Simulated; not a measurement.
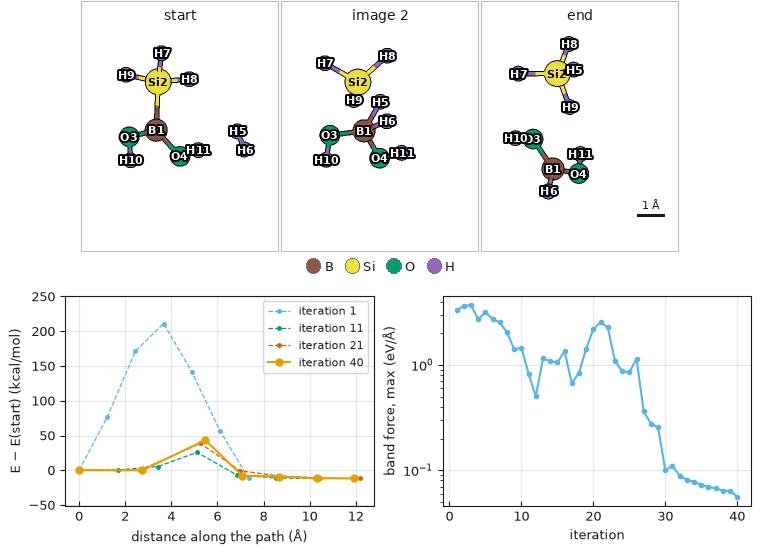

NEB run on BSiH$_{7}$O$_{2}$. Images are numbered from 0 (start) to 6 (end). The plot follows the band through its iterations. Style: ball-and-stick. Shown at a tilt.

Theory: RKS PBE0-D4/def2-SVP. Run with 5 movable images; climbing image.

Did the band converge, and can the barrier be trusted?

Answer. The result isn't final. The band hadn't converged when the run stopped after 40 iterations. The largest component of the band force went from 3.3 to 0.056 eV/Å. The barrier read from it is provisional, though the highest image hardly moved in the last two iterations. The largest force component is 0.40 eV/Å at the start and 0.37 eV/Å at the end; unless such forces sit on atoms held in place, that end is no minimum, and the barrier measured from it can be far off. The first iteration put the highest image at 211.1 kcal/mol. The energy climbs by 43.3 kcal/mol to image 2 and then falls by 55.0 kcal/mol, so the end point sits at −11.7 kcal/mol.

The run took 3.2 min on 4 threads of Arm Neoverse V2 (shared host).
